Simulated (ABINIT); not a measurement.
**Run report: SiTe, geometry relaxation (part 1 of 3)**

System: SiTe (Pm-3m, 2 atoms in the cell).
Method: Kohn-Sham DFT of a periodic cell, LDA, PseudoDojo NC SR LDA v0.4.1 standard, no spin polarisation (ABINIT 10.8.3).

The structure was made by swapping elements on the sites of another compound; it need not be a known phase.

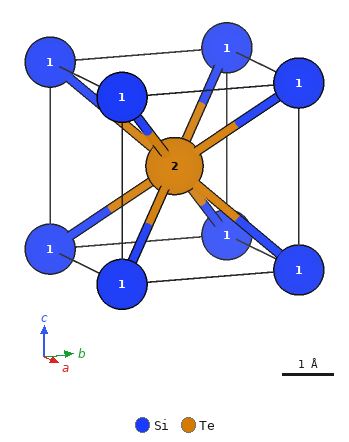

*The structure as given in the input (ball-and-stick view of the cell of the calculation, seen slightly off an axis; atoms are numbered from 1 in the order of the input). An atom can appear more than once, as a periodic image.*

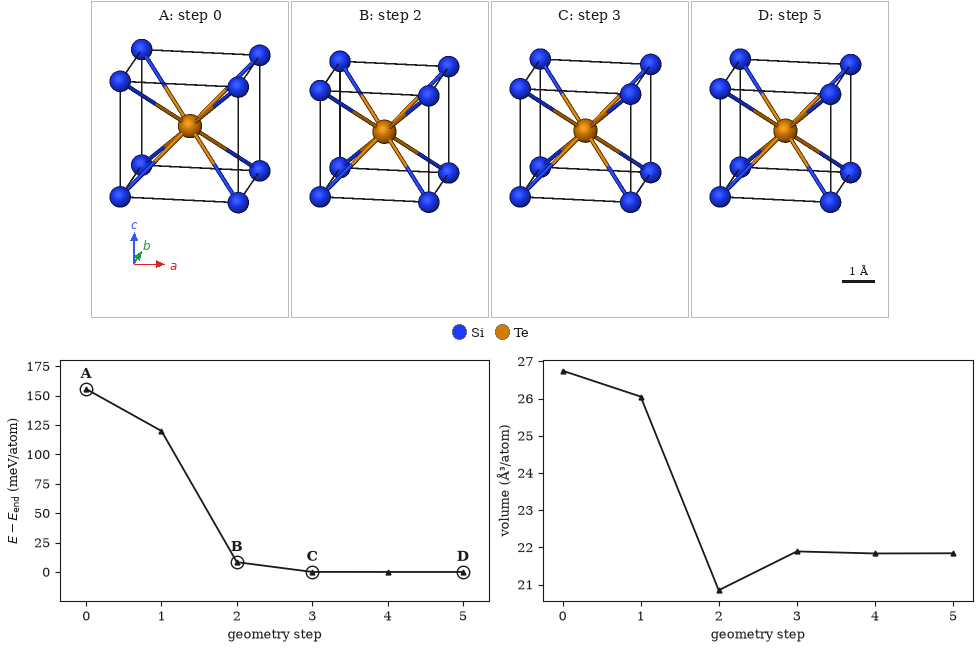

*Frames of the relaxation (ball-and-stick view of the cell of the calculation, seen slightly off an axis) above the curves, on which the letters mark them (steps are counted from 0).*

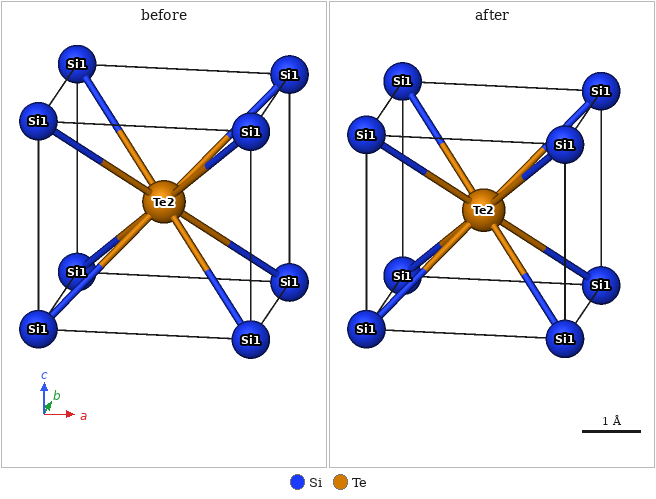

*Before (left) and after (right) the relaxation, at one scale (ball-and-stick view of the cell of the calculation, seen slightly off an axis).*

The energy falls by 156 meV per atom in 5 geometry steps. All forces vanish by symmetry, so only the cell relaxes. The atoms keep their places relative to the cell (all moves are under 0.005 Å). Cell: a = b = c 3.768 → 3.522 Å (−6.5 %). Volume −18.3 %. Among the contacts that change: Si1–Te2 3.263 → 3.050 Å. The space group stays Pm-3m (No. 221). (Atoms are counted from 1 in the order of the input.)

The input and output of the run follow.

**The input**
```
pp_dirpath "./"
pseudos "Si.upf, Te.upf"

acell 3*1.0
rprim
     7.1203984646     0.0000000000     0.0000000000
     0.0000000000     7.1203984646     0.0000000000
     0.0000000000     0.0000000000     7.1203984646
ntypat 2
znucl 14 52
natom 2
typat 1 2
chkprim 0
chksymtnons 0
tolsym 1.0e-6
xred
            0.0            0.0            0.0
            1/2            1/2            1/2

ecut 40.0
ecutsm 0.5

kptopt 1
ngkpt 5 5 5
nshiftk 1
shiftk 0.0 0.0 0.0

ixc 7

nband 14
occopt 3
tsmear 0.05 eV

nstep 80
tolvrs 1.0e-12

iomode 3
prteig 0
prtebands 0
prtwf 0
prtden 0

ionmov 2
optcell 2
ntime 50
tolmxf 2.0e-5
dilatmx 1.08
```

Run as:
```bash
abinit run.abi > log 2>&1
```

**Log**
```
.Version 10.8.3 of ABINIT
 Symmetries : space group Pm -3 m (#221); Bravais cP (primitive cubic)
================================================================================
 Values of the parameters that define the memory need of the present run
     intxc =       0    ionmov =       2      iscf =       7    lmnmax =       6
     lnmax =       6     mgfft =      45  mpssoang =       3    mqgrid =    3001
     natom =       2  nloc_mem =       1    nspden =       1   nspinor =       1
    nsppol =       1      nsym =      48    n1xccc =    2501    ntypat =       2
    occopt =       3   xclevel =       1
       mpw =        5524          nfft =       91125          nkpt =          10
================================================================================
================================================================================

--------------------------------------------------------------------------------
------------- Echo of variables that govern the present computation ------------
--------------------------------------------------------------------------------
 -outvars: echo values of preprocessed input variables --------
            acell      1.0000000000E+00  1.0000000000E+00  1.0000000000E+00 Bohr
              amu      2.80855000E+01  1.27600000E+02
          chkprim           0
      chksymtnons           0
          dilatmx      1.08000000E+00
             ecut      4.00000000E+01 Hartree
           ecutsm      5.00000000E-01 Hartree
           ionmov           2
              ixc           7
         kptrlatt        5    0    0      0    5    0      0    0    5
          kptrlen      3.56019923E+01
            natom           2
            nband          14
            ngfft          45      45      45
             nkpt          10
            nstep          80
             nsym          48
            ntime          50
           ntypat           2
           occopt           3
          optcell           2
           prtden           0
        prtebands           0
           prteig           0
            prtwf           0
            rprim      7.1203984646E+00  0.0000000000E+00  0.0000000000E+00
                       0.0000000000E+00  7.1203984646E+00  0.0000000000E+00
                       0.0000000000E+00  0.0000000000E+00  7.1203984646E+00
          spgroup         221
           tolmxf      2.00000000E-05
           tolsym      1.00000000E-06
           tolvrs      1.00000000E-12
           tsmear      1.83746611E-03 Hartree
            typat      1  2
           xangst      0.0000000000E+00  0.0000000000E+00  0.0000000000E+00
                       1.8839762987E+00  1.8839762987E+00  1.8839762987E+00
            xcart      0.0000000000E+00  0.0000000000E+00  0.0000000000E+00
                       3.5601992323E+00  3.5601992323E+00  3.5601992323E+00
             xred      0.0000000000E+00  0.0000000000E+00  0.0000000000E+00
                       5.0000000000E-01  5.0000000000E-01  5.0000000000E-01
            znucl       14.00000   52.00000

================================================================================

 chkinp: Checking input parameters for consistency.

================================================================================
== DATASET  1 ==================================================================

--- !DatasetInfo
iteration_state: {dtset: 1, }
dimensions: {natom: 2, nkpt: 10, mband: 14, nsppol: 1, nspinor: 1, nspden: 1, mpw: 5524, }
cutoff_energies: {ecut:  40.0, pawecutdg:  -1.0, }
electrons: {nelect:   2.00000000E+01, charge:   0.00000000E+00, occopt:   3.00000000E+00, tsmear:   1.83746611E-03, }
meta: {optdriver: 0, ionmov: 2, optcell: 2, iscf: 7, paral_kgb: 0, }
...

 Exchange-correlation functional for the present dataset will be:
  LDA: Perdew-Wang 92 LSD fit to Ceperley-Alder data - ixc=7
  J.P.Perdew and Y.Wang, PRB 45, 13244 (1992)

 Real(R)+Recip(G) space primitive vectors, cartesian coordinates (Bohr,Bohr^-1):
 R(1)=  7.1203985  0.0000000  0.0000000  G(1)=  0.1404416  0.0000000  0.0000000
 R(2)=  0.0000000  7.1203985  0.0000000  G(2)=  0.0000000  0.1404416  0.0000000
 R(3)=  0.0000000  0.0000000  7.1203985  G(3)=  0.0000000  0.0000000  0.1404416
 Unit cell volume ucvol=  3.6100473E+02 bohr^3
 Angles (23,13,12)=  9.00000000E+01  9.00000000E+01  9.00000000E+01 degrees

 getcut: wavevector=  0.0000  0.0000  0.0000  ngfft=  45  45  45
         ecut(hartree)=     46.656   => boxcut(ratio)=   2.00969

--- Pseudopotential description ------------------------------------------------
- pspini: atom type   1  psp file is ./Si.upf
  14.00000   4.00000  180309                  znucl, zion, pspdat
12 -1012 2 -1 1510                            pspcod,pspxc,lmax,lloc,mmax
     nproj     2     2     2

- pspini: atom type   2  psp file is ./Te.upf
  52.00000  16.00000  180309                  znucl, zion, pspdat
12 -1012 2 -1 1278                            pspcod,pspxc,lmax,lloc,mmax
     nproj     2     2     2

   8.56504707E+02                                ecore*ucvol(ha*bohr**3)
--------------------------------------------------------------------------------

================================================================================

=== [ionmov= 2] Broyden-Fletcher-Goldfarb-Shanno method (forces)
================================================================================

--- Iteration: ( 1/50) Internal Cycle: (1/1)
--------------------------------------------------------------------------------

---SELF-CONSISTENT-FIELD CONVERGENCE--------------------------------------------

--- !BeginCycle
iteration_state: {dtset: 1, itime: 1, icycle: 1, }
solver: {iscf: 7, nstep: 80, nline: 4, wfoptalg: 0, }
tolerances: {tolvrs: 1.00E-12, }
...

     iter   Etot(hartree)      deltaE(h)  residm     vres2
 ETOT  1  -108.71105204617    -1.087E+02 7.666E-01 5.111E+00
 ETOT  2  -108.84371153291    -1.327E-01 7.346E-03 3.899E+00
 ETOT  3  -108.84415967941    -4.481E-04 1.090E-03 3.673E-01
 ETOT  4  -108.84417649245    -1.681E-05 1.200E-03 2.377E-01
 ETOT  5  -108.84420002386    -2.353E-05 2.115E-04 2.233E-02
 ETOT  6  -108.84420244128    -2.417E-06 3.214E-04 9.146E-04
 ETOT  7  -108.84420254153    -1.003E-07 5.126E-05 3.514E-06
 ETOT  8  -108.84420254190    -3.732E-10 8.199E-05 8.811E-08
 ETOT  9  -108.84420254192    -2.223E-11 1.426E-05 2.543E-10
 ETOT 10  -108.84420254192     8.754E-12 2.392E-05 3.815E-14

 At SCF step   10       vres2   =  3.82E-14 < tolvrs=  1.00E-12 =>converged.

 Cartesian components of stress tensor (hartree/bohr^3)
  sigma(1 1)=  2.91545764E-04  sigma(3 2)=  0.00000000E+00
  sigma(2 2)=  2.91545764E-04  sigma(3 1)=  0.00000000E+00
  sigma(3 3)=  2.91545764E-04  sigma(2 1)=  0.00000000E+00

--- !ResultsGS
iteration_state: {dtset: 1, itime: 1, icycle: 1, }
comment   : Summary of ground state results
lattice_vectors:
- [  7.1203985,   0.0000000,   0.0000000, ]
- [  0.0000000,   7.1203985,   0.0000000, ]
- [  0.0000000,   0.0000000,   7.1203985, ]
lattice_lengths: [   7.12040,    7.12040,    7.12040, ]
lattice_angles: [ 90.000,  90.000,  90.000, ] # degrees, (23, 13, 12)
lattice_volume:   3.6100473E+02
convergence: {deltae:  8.754E-12, res2:  3.815E-14, residm:  2.392E-05, diffor: null, }
etotal    :  -1.08844203E+02
entropy   :   0.00000000E+00
fermie    :   1.77958531E-01
cartesian_stress_tensor: # hartree/bohr^3
- [  2.91545764E-04,   0.00000000E+00,   0.00000000E+00, ]
- [  0.00000000E+00,   2.91545764E-04,   0.00000000E+00, ]
- [  0.00000000E+00,   0.00000000E+00,   2.91545764E-04, ]
pressure_GPa:  -8.5776E+00
xred      :
- [  0.0000E+00,   0.0000E+00,   0.0000E+00, Si]
- [  5.0000E-01,   5.0000E-01,   5.0000E-01, Te]
cartesian_forces: # hartree/bohr
- [ -0.00000000E+00,  -0.00000000E+00,  -0.00000000E+00, ]
- [ -0.00000000E+00,  -0.00000000E+00,  -0.00000000E+00, ]
force_length_stats: {min:   0.00000000E+00, max:   0.00000000E+00, mean:   0.00000000E+00, }
...

 Integrated electronic density in atomic spheres:
 ------------------------------------------------
 Atom  Sphere_radius  Integrated_density
    1        2.00000          1.48902596
    2        2.00000         11.92597916

---OUTPUT-----------------------------------------------------------------------

 Cartesian coordinates (xcart) [bohr]
  0.00000000000000E+00  0.00000000000000E+00  0.00000000000000E+00
  3.56019923230000E+00  3.56019923230000E+00  3.56019923230000E+00
 Reduced coordinates (xred)
  0.00000000000000E+00  0.00000000000000E+00  0.00000000000000E+00
  5.00000000000000E-01  5.00000000000000E-01  5.00000000000000E-01
 Cartesian forces (fcart) [Ha/bohr]; max,rms= 0.00000E+00 0.00000E+00 (free atoms)
 -0.00000000000000E+00 -0.00000000000000E+00 -0.00000000000000E+00
 -0.00000000000000E+00 -0.00000000000000E+00 -0.00000000000000E+00
 Gradient of E wrt nuclear positions in reduced coordinates (gred)
  0.00000000000000E+00  0.00000000000000E+00  0.00000000000000E+00
  0.00000000000000E+00  0.00000000000000E+00  0.00000000000000E+00
 Scale of Primitive Cell (acell) [bohr]
  1.00000000000000E+00  1.00000000000000E+00  1.00000000000000E+00
 Real space primitive translations (rprimd) [bohr]
  7.12039846460000E+00  0.00000000000000E+00  0.00000000000000E+00
  0.00000000000000E+00  7.12039846460000E+00  0.00000000000000E+00
  0.00000000000000E+00  0.00000000000000E+00  7.12039846460000E+00
 Unitary Cell Volume (ucvol) [Bohr^3]=  3.61004731162931E+02
 Angles (23,13,12)= [degrees]
  9.00000000000000E+01  9.00000000000000E+01  9.00000000000000E+01
 Lengths [Bohr]
  7.12039846460000E+00  7.12039846460000E+00  7.12039846460000E+00
 Stress tensor in cartesian coordinates (strten) [Ha/bohr^3]
  2.91545764383867E-04  0.00000000000000E+00  0.00000000000000E+00
  0.00000000000000E+00  2.91545764383861E-04  0.00000000000000E+00
  0.00000000000000E+00  0.00000000000000E+00  2.91545764383861E-04
 Total energy (etotal) [Ha]= -1.08844202541916E+02

--- Iteration: ( 2/50) Internal Cycle: (1/1)
--------------------------------------------------------------------------------

---SELF-CONSISTENT-FIELD CONVERGENCE--------------------------------------------
```

Run time: the LDA cell relaxation behind this (2 atoms in its input) took 2.8 min on one thread of AMD EPYC 7R43 (Zen 3). The host was shared with other jobs, which can slow a run.
